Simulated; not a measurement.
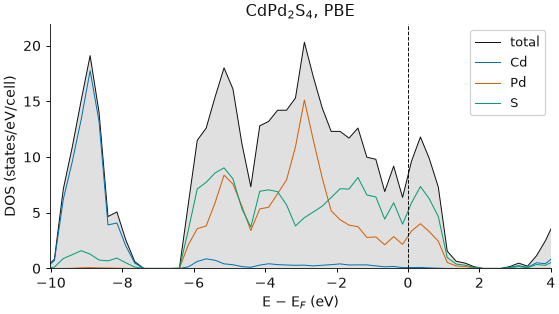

Density of states. Energies are counted from the Fermi level. The partial curves are projected on Löwdin-orthogonalised atomic shells.

System: CdPd2S4, space group P1, 14 atoms in the cell, cell charge −2 e.

Space group P1 (No. 1). a = 3.763 Å, b = 3.784 Å, c = 23.506 Å, α = 87.91°, β = 89.45°, γ = 62.07°
```json
{"atom": "Pd", "site": "1a", "symmetry": "1", "x": "0.0252", "y": "0.0151", "z": "0.2505"}
{"atom": "Pd", "site": "1a", "symmetry": "1", "x": "0.0147", "y": "0.0105", "z": "0.7508"}
{"atom": "S", "site": "1a", "symmetry": "1", "x": "0.6117", "y": "0.6887", "z": "0.1903"}
{"atom": "S", "site": "1a", "symmetry": "1", "x": "0.2930", "y": "0.3270", "z": "0.8013"}
{"atom": "Cd", "site": "1a", "symmetry": "1", "x": "0.7287", "y": "0.6206", "z": "0.5985"}
{"atom": "Cd", "site": "1a", "symmetry": "1", "x": "0.3545", "y": "0.3817", "z": "0.4081"}
{"atom": "S", "site": "1a", "symmetry": "1", "x": "0.6461", "y": "0.6753", "z": "0.9281"}
{"atom": "S", "site": "1a", "symmetry": "1", "x": "0.2829", "y": "0.3776", "z": "0.0556"}
{"atom": "Pd", "site": "1a", "symmetry": "1", "x": "0.6247", "y": "0.6882", "z": "0.0977"}
{"atom": "Pd", "site": "1a", "symmetry": "1", "x": "0.2839", "y": "0.3419", "z": "0.9063"}
{"atom": "S", "site": "1a", "symmetry": "1", "x": "0.6537", "y": "0.6907", "z": "0.6868"}
{"atom": "S", "site": "1a", "symmetry": "1", "x": "0.3066", "y": "0.3581", "z": "0.2977"}
{"atom": "S", "site": "1a", "symmetry": "1", "x": "0.6350", "y": "0.7050", "z": "0.4314"}
{"atom": "S", "site": "1a", "symmetry": "1", "x": "0.3431", "y": "0.3375", "z": "0.5681"}
```

DFT with PBE, PAW plane waves, no spin polarisation, 5×5×1 k mesh, 420 eV cutoff, Fermi-Dirac smearing of 0.1 eV.

Metal or insulator, and how many states lie at the Fermi level?

Answer. It is a metal. The density of states at the Fermi level is about 8 per eV and cell (mean within 0.25 eV), or 0.57 per atom.

What carries the states at the Fermi level?

Answer. By projected weight, the states within 0.3 eV of the Fermi level are S (65 %) and Pd (35 %).

The structure was built from a prototype or by substitution, so it need not be a known phase. The atoms aren't at rest in this cell (largest force 7.8 eV/Å), so the relaxed material can differ. The cell carries a charge of -2 e on a uniform background.

The run behind this (14 atoms in its input) took 49 s of wall time on 2 threads (processor not recorded). The program was a development build.
